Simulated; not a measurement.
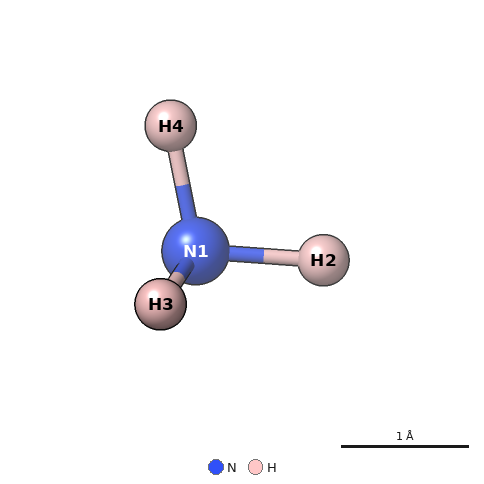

Figure made from data computed with an electronic-structure code.

Orthographic view. Atoms fade into the background with distance from the viewer. Geometry: a fixed input geometry, not necessarily a minimum.

Write a MOL file (V2000) with the atoms in numerical order, bonds sorted by atom number with the orders drawn, and coordinates in the frame of the picture: x right, y up, z towards the viewer, origin at the mean position.

```
NH3
                    3D

  4  3  0  0  0  0  0  0  0  0999 V2000
   -0.1300   -0.1200   -0.2400 N   0  0  0  0  0  0  0  0  0  0  0  0
    0.8800   -0.2000   -0.2700 H   0  0  0  0  0  0  0  0  0  0  0  0
   -0.4100   -0.5500    0.6400 H   0  0  0  0  0  0  0  0  0  0  0  0
   -0.3300    0.8700   -0.1300 H   0  0  0  0  0  0  0  0  0  0  0  0
  1  2  1  0
  1  3  1  0
  1  4  1  0
M  END
```
